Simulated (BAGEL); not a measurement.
# C4H9Cl (2-chlorobutane): B3LYP/6-31G(d) (density fitting with cc-pvqz-jkfit, spherical functions)

Aim: the energy change on altering one bond length of C4H9Cl (2-chlorobutane) at B3LYP/6-31G* (density fitting with cc-pvqz-jkfit, spherical functions), from 2 runs. 

The results are computed with BAGEL 1.2.2.

3 further runs of the same task are left out: 2 that didn't finish, 1 set aside as unsound or not needed.

### Step 1. The structure to begin with

C4H9Cl: 14 atoms, total charge 0, spin state singlet. SMILES: `CCC(C)Cl`. The shape is that of a PBE0-D4/def2-TZVP optimisation. This is one conformer, not always the lowest.

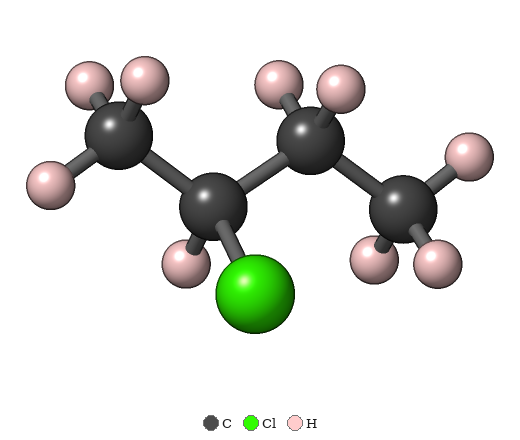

The structure, seen from a chosen angle (carbon dark grey, chlorine green, hydrogen pink).

### Step 2. The energy at B3LYP/6-31G(d) (density fitting with cc-pvqz-jkfit, spherical functions)

File input.json:

```json
{ "bagel": [

{
  "title": "molecule",
  "basis": "6-31gs.json",
  "df_basis": "cc-pvqz-jkfit",
  "angstrom": true,
  "geometry": [
    { "atom": "C", "xyz": [      -0.898350,       1.693310,       0.352980 ] },
    { "atom": "C", "xyz": [       0.152250,       0.603810,       0.447270 ] },
    { "atom": "C", "xyz": [      -0.121750,      -0.611390,      -0.415580 ] },
    { "atom": "C", "xyz": [       0.878330,      -1.723800,      -0.207410 ] },
    { "atom": "Cl", "xyz": [      -0.120760,      -0.144680,      -2.159400 ] },
    { "atom": "H", "xyz": [      -0.659980,       2.522130,       1.022450 ] },
    { "atom": "H", "xyz": [      -0.965140,       2.086800,      -0.662610 ] },
    { "atom": "H", "xyz": [      -1.885540,       1.313510,       0.630810 ] },
    { "atom": "H", "xyz": [       0.222130,       0.245090,       1.481460 ] },
    { "atom": "H", "xyz": [       1.139670,       0.999590,       0.188160 ] },
    { "atom": "H", "xyz": [      -1.136720,      -0.973550,      -0.235740 ] },
    { "atom": "H", "xyz": [       0.845260,      -2.056610,       0.834090 ] },
    { "atom": "H", "xyz": [       1.890510,      -1.377260,      -0.426300 ] },
    { "atom": "H", "xyz": [       0.660080,      -2.576950,      -0.850190 ] }
  ]
},

{
  "title": "ks",
  "xc_func": "b3lyp"
},

{
  "title": "print",
  "file": "orbitals.molden",
  "orbitals": true
}

]}
```

The basis set 6-31G* is read from a file made from the Basis Set Exchange's data (not shown).

The run is started by

```console
BAGEL_NUM_THREADS=1 BAGEL input.json > input.out
```

Log:

```text
* using 1 threads per process

  ===============================================================
  ===============================================================

  *** Geometry ***

  { "atom" : "C", "xyz" : [     -1.697635,      3.199892,      0.667036 ] },
  { "atom" : "C", "xyz" : [      0.287711,      1.141036,      0.845218 ] },
  { "atom" : "C", "xyz" : [     -0.230074,     -1.155360,     -0.785332 ] },
  { "atom" : "C", "xyz" : [      1.659803,     -3.257510,     -0.391948 ] },
  { "atom" : "Cl", "xyz" : [     -0.228203,     -0.273406,     -4.080675 ] },
  { "atom" : "H", "xyz" : [     -1.247181,      4.766135,      1.932150 ] },
  { "atom" : "H", "xyz" : [     -1.823850,      3.943480,     -1.252151 ] },
  { "atom" : "H", "xyz" : [     -3.563154,      2.482174,      1.192058 ] },
  { "atom" : "H", "xyz" : [      0.419765,      0.463153,      2.799554 ] },
  { "atom" : "H", "xyz" : [      2.153664,      1.888951,      0.355571 ] },
  { "atom" : "H", "xyz" : [     -2.148089,     -1.839743,     -0.445484 ] },
  { "atom" : "H", "xyz" : [      1.597310,     -3.886430,      1.576202 ] },
  { "atom" : "H", "xyz" : [      3.572546,     -2.602644,     -0.805590 ] },
  { "atom" : "H", "xyz" : [      1.247370,     -4.869730,     -1.606626 ] },

  Number of auxiliary basis functions:     1031

  Since a DF basis is specified, we compute 2- and 3-index integrals:
    o Being stored without compression. Storage requirement is 0.070 GB

  Number of basis functions:       92
  Number of electrons      :       50

    * METHOD: MOLECULE                             1.37

  *** Kohn-Sham DFT ***

    * Removing 29972 points whose weight is below 1.00e-10
    * Grid points: 178712

  === Nuclear Repulsion ===
   234.9782318530

       - DIIS with orbital gradients will be used.

  === KS iteration (b3lyp / 6-31gs.json) ===
      0       -540.63777419          0.13560976           0.83
      1       -445.17644885          0.18217153           0.84
      2       -519.36094253          0.13718373           0.83
      3       -581.07484689          0.16289996           0.81
      4       -609.94068373          0.06934262           0.82
      5       -600.25740247          0.11528809           0.83
      6       -617.83583339          0.01732786           0.85
      7       -617.58245713          0.01866596           0.84
      8       -618.02479414          0.00543163           0.85
      9       -618.04510864          0.00265873           0.84
     10       -618.04984471          0.00044943           0.85
     11       -618.05002422          0.00009388           0.83
     12       -618.05003014          0.00001617           0.82
     13       -618.05003029          0.00000867           0.85
     14       -618.05003033          0.00000396           0.85
     15       -618.05003034          0.00000065           0.83
     16       -618.05003034          0.00000037           0.83
     17       -618.05003034          0.00000009           0.85
     18       -618.05003034          0.00000003           0.84
     19       -618.05003034          0.00000001           0.83
    * SCF iteration converged.

    * Permanent dipole moment:
           (   -0.042390,     0.174177,    -0.840477) a.u.

    * METHOD: KS                                  17.99

    * METHOD: PRINT                                0.01

  ===============================================================
```

It took 20 s on 1 thread of Arm Neoverse V2, shared host; peak memory 0.78 GiB.

### Step 3. The distorted shape at the same level

File job.json:

```json
{ "bagel": [

{
  "title": "molecule",
  "basis": "6-31gs.json",
  "df_basis": "cc-pvqz-jkfit",
  "angstrom": "true",
  "geometry": [
    { "atom": "C", "xyz": [   -0.898647,    1.553285,    0.876171 ] },
    { "atom": "C", "xyz": [    0.151953,    0.463785,    0.970461 ] },
    { "atom": "C", "xyz": [   -0.122047,   -0.751415,    0.107611 ] },
    { "atom": "C", "xyz": [    0.878033,   -1.863825,    0.315781 ] },
    { "atom": "Cl", "xyz": [   -0.120760,   -0.144680,   -2.159400 ] },
    { "atom": "H", "xyz": [   -0.660277,    2.382105,    1.545641 ] },
    { "atom": "H", "xyz": [   -0.965437,    1.946775,   -0.139419 ] },
    { "atom": "H", "xyz": [   -1.885837,    1.173485,    1.154001 ] },
    { "atom": "H", "xyz": [    0.221833,    0.105065,    2.004651 ] },
    { "atom": "H", "xyz": [    1.139373,    0.859565,    0.711351 ] },
    { "atom": "H", "xyz": [   -1.137017,   -1.113575,    0.287451 ] },
    { "atom": "H", "xyz": [    0.844963,   -2.196635,    1.357281 ] },
    { "atom": "H", "xyz": [    1.890213,   -1.517285,    0.096891 ] },
    { "atom": "H", "xyz": [    0.659783,   -2.716975,   -0.326999 ] }
  ]
},
{
  "title": "ks",
  "xc_func": "b3lyp"
},
{
  "title": "print",
  "file": "orbitals.molden",
  "orbitals": "true"
}

]}
```

The basis set 6-31G* is read from a file made from the Basis Set Exchange's data (not shown).

The run is started by

```console
BAGEL_NUM_THREADS=1 BAGEL job.json > job.out
```

Log:

```text
* using 1 threads per process

  ===============================================================
  ===============================================================

  *** Geometry ***

  { "atom" : "C", "xyz" : [     -1.698197,      2.935283,      1.655723 ] },
  { "atom" : "C", "xyz" : [      0.287150,      0.876427,      1.833906 ] },
  { "atom" : "C", "xyz" : [     -0.230635,     -1.419969,      0.203355 ] },
  { "atom" : "C", "xyz" : [      1.659242,     -3.522119,      0.596740 ] },
  { "atom" : "Cl", "xyz" : [     -0.228203,     -0.273406,     -4.080675 ] },
  { "atom" : "H", "xyz" : [     -1.247743,      4.501526,      2.920838 ] },
  { "atom" : "H", "xyz" : [     -1.824412,      3.678872,     -0.263464 ] },
  { "atom" : "H", "xyz" : [     -3.563715,      2.217565,      2.180746 ] },
  { "atom" : "H", "xyz" : [      0.419204,      0.198544,      3.788241 ] },
  { "atom" : "H", "xyz" : [      2.153103,      1.624342,      1.344259 ] },
  { "atom" : "H", "xyz" : [     -2.148651,     -2.104352,      0.543204 ] },
  { "atom" : "H", "xyz" : [      1.596749,     -4.151039,      2.564889 ] },
  { "atom" : "H", "xyz" : [      3.571985,     -2.867253,      0.183097 ] },
  { "atom" : "H", "xyz" : [      1.246809,     -5.134339,     -0.617939 ] },

  Number of auxiliary basis functions:     1031

  Since a DF basis is specified, we compute 2- and 3-index integrals:
    o Being stored without compression. Storage requirement is 0.070 GB

  Number of basis functions:       92
  Number of electrons      :       50

    * METHOD: MOLECULE                             1.34

  *** Kohn-Sham DFT ***

    * Removing 29069 points whose weight is below 1.00e-10
    * Grid points: 179615

  === Nuclear Repulsion ===
   217.5109180277

       - DIIS with orbital gradients will be used.

  === KS iteration (b3lyp / 6-31gs.json) ===
      0       -543.28576578          0.12306300           0.84
      1       -447.46705416          0.17597269           0.85
      2       -512.99145589          0.11747653           0.86
      3       -580.95175931          0.15893821           0.84
      4       -601.61210513          0.07032568           0.84
      5       -604.00111530          0.11062563           0.85
      6       -617.83723015          0.01568679           0.85
      7       -616.08097556          0.03642291           0.84
      8       -617.97602238          0.00751738           0.82
      9       -618.01148021          0.00167807           0.82
     10       -618.01307762          0.00055620           0.85
     11       -618.01330827          0.00008100           0.84
     12       -618.01331188          0.00003903           0.82
     13       -618.01331280          0.00001125           0.83
     14       -618.01331285          0.00000676           0.83
     15       -618.01331288          0.00000185           0.81
     16       -618.01331288          0.00000059           0.81
     17       -618.01331288          0.00000014           0.87
     18       -618.01331288          0.00000007           0.88
     19       -618.01331288          0.00000001           0.81
     20       -618.01331288          0.00000001           0.80
    * SCF iteration converged.

    * Permanent dipole moment:
           (   -0.130489,     0.358684,    -1.688156) a.u.

    * METHOD: KS                                  18.79

    * METHOD: PRINT                                0.01

  ===============================================================
```

It took 20 s on 1 thread of Arm Neoverse V2, shared host; peak memory 0.78 GiB.

### Step 4. Summary of results

At B3LYP/6-31G* (density fitting with cc-pvqz-jkfit, spherical functions):

| quantity | value |
| --- | --- |
| first shape: total energy | -618.05003 Eh |
| first shape: dipole moment | 2.18 D |
| first shape: HOMO energy | -7.83 eV |
| first shape: LUMO energy | 1.04 eV |
| first shape: HOMO–LUMO gap | 8.87 eV |
| distorted shape: total energy | -618.01331 Eh |
| distorted shape: dipole moment | 4.40 D |
| distorted shape: HOMO energy | -7.39 eV |
| distorted shape: LUMO energy | -2.38 eV |
| distorted shape: HOMO–LUMO gap | 5.02 eV |
| energy change with the C3–Cl5 bond stretched from 1.805 to 2.347 Å | 0.999 eV |

What this shows: With the C3–Cl5 bond stretched from 1.805 to 2.347 Å the energy rises by 1.00 eV (96.4 kJ/mol). The first shape isn't relaxed at this level, so the change isn't measured from a minimum.
